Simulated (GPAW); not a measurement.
# 1T-TaSSe monolayer: work function by functional and basis, part 2 of 2

How far do functional and basis move the work function of 1T-TaSSe monolayer?

GPAW 26.7.0; GPAW, PAW setups; layer in a repeated cell with vacuum, relaxation of atoms and in-plane cell (the session's first sound run).

So far, upper work function (eV): step 3 (the slab's potential, PBE, GPAW) 5.11; step 4 (revPBE) 5.02; step 5 (LDA) 5.36; step 6 (GPAW, PAW setups) 5.33; step 7 (RPBE) 5.02.

## 8. Self-consistent run: xc = "vdW-DF2"

Level of this step: GPAW, PAW setups; slab in vacuum (GPAW).

The same geometry under vdW-DF2, to see how far the functional moves the levels against the vacuum (the van der Waals functionals take revPBE setups).

run.py reads:

```python
import json
import numpy as np
from ase import Atoms
from gpaw import GPAW, PW

slab = Atoms(
    ['Se', 'Ta', 'S'],
    positions=[
        [1.72066, 0.99342, 8.00000],
        [0.00000, -0.00000, 9.69884],
        [0.00000, 1.98684, 11.18643]],
    cell=[[3.44131, 0.0, 0.0], [-1.72066, 2.98027, 0.0], [0.0, 0.0, 19.1864]],
    pbc=[True, True, False])

slab.calc = GPAW(mode=PW(400), xc='vdW-DF2', kpts={'size': (9, 9, 1), 'gamma': True},
                 occupations={'name': 'fermi-dirac', 'width': 0.05}, nbands='160%',
                 convergence={'density': 1e-05}, maxiter=200,
                 poissonsolver={'dipolelayer': 'xy'},
                 symmetry={'tolerance': 1e-3}, txt='slab.txt')
result = {}
energy = slab.get_potential_energy()
fermi = slab.calc.get_fermi_level()
v = slab.calc.get_electrostatic_potential().mean((0, 1)) - fermi
n = slab.calc.get_pseudo_density().mean((0, 1))
L = slab.cell[2, 2]
z = np.arange(len(v)) * L / len(v)
low, high = slab.positions[:, 2].min(), slab.positions[:, 2].max()
below, above = np.interp([low - 5.8, high + 5.8], z, v)
slopes = [np.interp(x, z, np.gradient(v, z)) for x in (low - 5.8, high + 5.8)]
eps = np.array([[slab.calc.get_eigenvalues(k, s) for k in range(len(slab.calc.get_ibz_k_points()))]
                for s in range(slab.calc.get_number_of_spins())]) - fermi
top, bottom = eps[eps < 0].max(), eps[eps > 0].min()
dipole = slab.get_dipole_moment()[2]
print(f'energy {energy:.4f} eV, Fermi level {fermi:.4f} eV, dipole {dipole:.5f} e A')
print(f'potential 5.8 A off the faces, from the Fermi level: lower {below:.4f} eV, upper {above:.4f} eV')
print(f'slope of the potential there: lower {slopes[0]:.5f}, upper {slopes[1]:.5f} eV/A')
print(f'nearest levels on the mesh: {top:.4f} and {bottom:.4f} eV')
print('magnetic moment', round(slab.get_magnetic_moment(), 3))
result.update(energy=energy, fermi=fermi, dipole=dipole, below=below, above=above, slopes=slopes, edges=[top, bottom],
              z=z.tolist(), v=v.tolist(), n=n.tolist(), positions=slab.positions.tolist(),
              forces=slab.get_forces(apply_constraint=False).tolist(), moments=slab.get_magnetic_moments().tolist())
json.dump(result, open('result.json', 'w'))
```

Launch:

```sh
$ OMP_NUM_THREADS=1 OPENBLAS_NUM_THREADS=1 python run.py
```

The program printed:

```text
energy -260.2772 eV, Fermi level -1.0970 eV, dipole -0.02168 e A
potential 5.8 A off the faces, from the Fermi level: lower 5.0549 eV, upper 5.4384 eV
slope of the potential there: lower -0.00006, upper 0.00005 eV/A
nearest levels on the mesh: -0.1491 and 0.0228 eV
magnetic moment 0.0
```

Wall time 26 s (1 thread of Arm Neoverse V1, shared host); peak memory 0.3 GiB.

Numbers from this step:

```yaml
dipole_along_the_normal: -0.02168 e·Å
levels_nearest_the_fermi_level_on_the_mesh: -0.1491, 0.02278 eV from the Fermi level
upper_work_function: 5.438 eV
lower_work_function: 5.055 eV
```

Table of electrostatic potential energy of an electron (without an applied field's), less the Fermi level, planar mean by z:

| z (Å) | electrostatic potential energy of an electron (without an applied field's), less the Fermi level, planar mean (eV) |
| --- | --- |
| 0 | 5.25 |
| 1 | 5.05 |
| 2 | 5.05 |
| 3 | 5.05 |
| 4 | 5.05 |
| 5 | 5.05 |
| 6 | 4.90 |
| 7 | 2.39 |
| 8 | -18.8 |
| 9 | -7.39 |
| 10 | -16.3 |
| 11 | -13.9 |
| 12 | 1.92 |
| 13 | 5.28 |
| 14 | 5.43 |
| 15 | 5.44 |
| 16 | 5.44 |
| 17 | 5.44 |
| 18 | 5.44 |
| 19 | 5.35 |

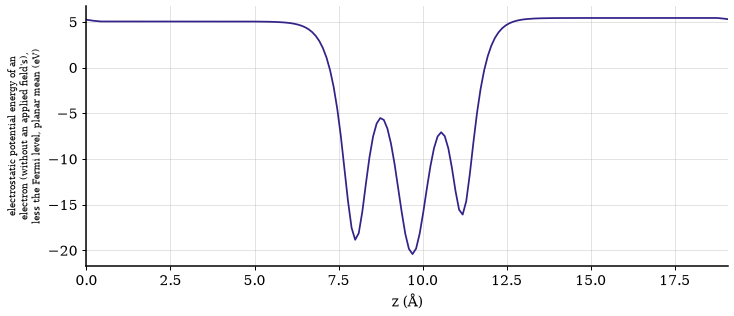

Electrostatic potential energy of an electron (without an applied field's), less the Fermi level, planar mean against z.

The upper face's work function is 5.438 eV, against 5.111 eV in the first plane-wave PBE run at this geometry.

## 9. Real-space grid: mode = "fd"

A real-space grid is a second complete basis, so it checks the plane-wave result.

Edit run.py of step 8 so:

```diff
@@ -3,3 +3,3 @@
 from ase import Atoms
-from gpaw import GPAW, PW
+from gpaw import GPAW
 
@@ -14,3 +14,3 @@
 
-slab.calc = GPAW(mode=PW(400), xc='vdW-DF2', kpts={'size': (9, 9, 1), 'gamma': True},
+slab.calc = GPAW(mode='fd', h=0.18, xc='PBE', kpts={'size': (9, 9, 1), 'gamma': True},
                  occupations={'name': 'fermi-dirac', 'width': 0.05}, nbands='160%',
```

The program printed:

```text
energy -20.1203 eV, Fermi level -4.9214 eV, dipole -0.02139 e A
potential 5.8 A off the faces, from the Fermi level: lower 4.7328 eV, upper 5.1100 eV
slope of the potential there: lower -0.00001, upper 0.00000 eV/A
nearest levels on the mesh: -0.1577 and 0.0230 eV
magnetic moment 0.0
```

Elapsed: 53 s, on 1 thread; peak memory 0.35 GiB.

This step gave:

| Quantity | Value |
| --- | --- |
| dipole along the normal | -0.02139 e·Å |
| levels nearest the Fermi level on the mesh | -0.1577, 0.02304 eV from the Fermi level |
| upper work function | 5.110 eV |
| lower work function | 4.733 eV |

The upper face's work function is 5.110 eV, against 5.111 eV in the first plane-wave PBE run at this geometry.

## 10. Atomic orbitals: mode = "lcao"

Atom-centred orbitals end a few angstrom from the surface, which tests how much the density's tail matters.

Edit run.py of step 9 so:

```diff
@@ -14,4 +14,4 @@
 
-slab.calc = GPAW(mode='fd', h=0.18, xc='PBE', kpts={'size': (9, 9, 1), 'gamma': True},
-                 occupations={'name': 'fermi-dirac', 'width': 0.05}, nbands='160%',
+slab.calc = GPAW(mode='lcao', basis='dzp', h=0.18, xc='PBE', kpts={'size': (9, 9, 1), 'gamma': True},
+                 occupations={'name': 'fermi-dirac', 'width': 0.05}, nbands='120%',
                  convergence={'density': 1e-05}, maxiter=200,
```

The program printed:

```text
energy -19.3713 eV, Fermi level -4.8958 eV, dipole -0.02619 e A
potential 5.8 A off the faces, from the Fermi level: lower 4.6648 eV, upper 5.1267 eV
slope of the potential there: lower 0.00000, upper 0.00000 eV/A
nearest levels on the mesh: -0.1533 and 0.0222 eV
magnetic moment 0.0
```

The job ended after 48 s (1 thread; peak memory 0.26 GiB).

Numbers from this step:

```yaml
dipole_along_the_normal: -0.02619 e·Å
levels_nearest_the_fermi_level_on_the_mesh: -0.1533, 0.02215 eV from the Fermi level
upper_work_function: 5.127 eV
lower_work_function: 4.665 eV
```

Table of electrostatic potential energy of an electron (without an applied field's), less the Fermi level, planar mean by z:

| z (Å) | electrostatic potential energy of an electron (without an applied field's), less the Fermi level, planar mean (eV) |
| --- | --- |
| 0 | 4.90 |
| 2 | 4.66 |
| 4 | 4.66 |
| 6 | 4.60 |
| 8 | -18.7 |
| 10 | -16.1 |
| 12 | 1.87 |
| 14 | 5.13 |
| 16 | 5.13 |
| 18 | 5.13 |

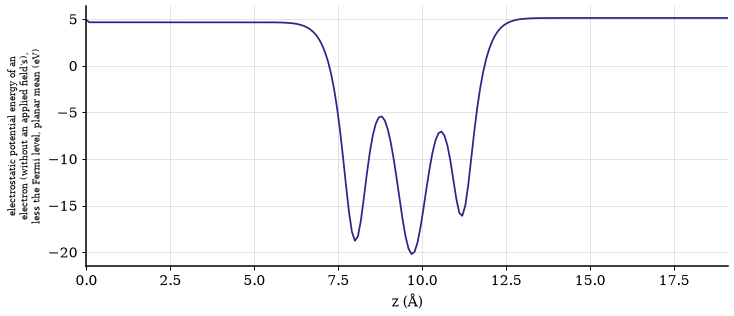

Electrostatic potential energy of an electron (without an applied field's), less the Fermi level, planar mean against z.

The upper face's work function is 5.127 eV, against 5.111 eV in the first plane-wave PBE run at this geometry.

## 11. The ladder

Times are for 1 thread of Arm Neoverse V1, shared host. The series side by side:

```csv
no.,run,upper work function (eV),lower work function (eV),time,memory (GiB)
1,pw,5.111,4.733,19 s,0.18
2,revPBE,5.016,4.627,19 s,0.18
3,LDA,5.362,5.027,17 s,0.18
4,optPBE vdW,5.325,4.948,28 s,0.3
5,RPBE,5.018,4.625,19 s,0.18
6,vdW DF2,5.438,5.055,26 s,0.3
7,fd,5.110,4.733,53 s,0.35
8,lcao,5.127,4.665,48 s,0.26
```

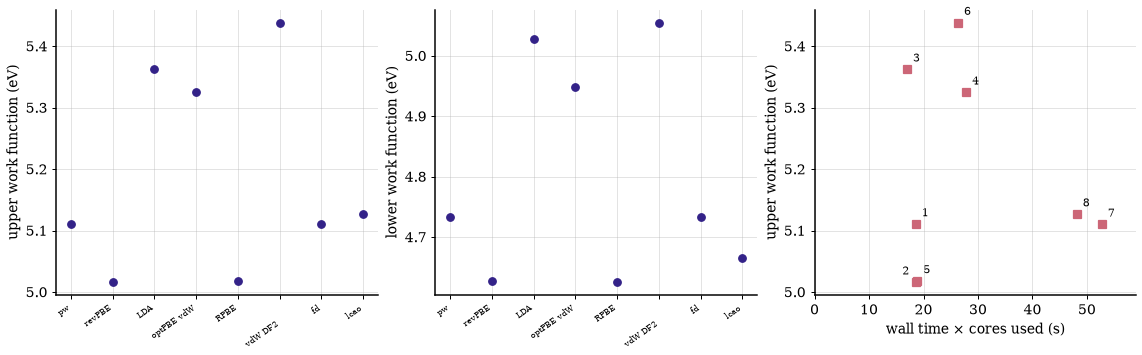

The series as plots; the last panel sets the first result against cost, with the runs numbered as in the table.

## 12. Side by side

Results and costs are gathered.

This step: comparison of work functions, dipole and cost (GPAW 26.7.0).

Ladder, by row:

```csv
step,code,"work function, upper (eV)","work function, lower (eV)",dipole (e Å),wall time (s),peak memory (GiB),threads
pw,GPAW,5.111,4.733,-0.02136,18.54,0.18,1
revPBE,GPAW,5.016,4.627,-0.02199,18.54,0.18,1
LDA,GPAW,5.362,5.027,-0.01896,16.91,0.18,1
optPBE-vdW,GPAW,5.325,4.948,-0.02132,27.77,0.3,1
RPBE,GPAW,5.018,4.625,-0.0222,18.82,0.18,1
vdW-DF2,GPAW,5.438,5.055,-0.02168,26.29,0.3,1
fd,GPAW,5.11,4.733,-0.02139,52.69,0.35,1
lcao,GPAW,5.127,4.665,-0.02619,48.09,0.26,1
```

## 13. What came out

```json
{
  "work function, upper and lower face": "5.111 and 4.733 eV",
  "dipole along the normal": "-0.0214 e Å"
}
```

What this shows: With plane waves and PBE the work function is 5.11 eV on the upper face and 4.73 eV on the lower. The two faces differ by 0.38 eV, the step that the slab's dipole makes (e p/(ε0 A) gives 0.38 eV), so the dipole layer is needed. Over the sound runs of the table the upper face's work function spans 5.016 (revPBE) to 5.438 eV (vdW-DF2). The relaxation of atoms and cell ran in a fully periodic cell without the dipole layer, so the atoms of this polar layer felt a small spurious field. The cell holds an odd number of electrons, so without spin polarisation it must come out metallic and without a moment, whatever its true state. The layer's cell and atoms come from the relaxation; spin-orbit coupling and temperature are left out.

[Logs are printed without paths, hosts, clocks, repeated set-up lines and the standing remarks that a program may print on its own settings, such as how far it seeks lower states.]

[Hosts, paths, dates, database ids (printed as entryN), source tags and the programs' standing remarks are cut or masked in the printed files.]
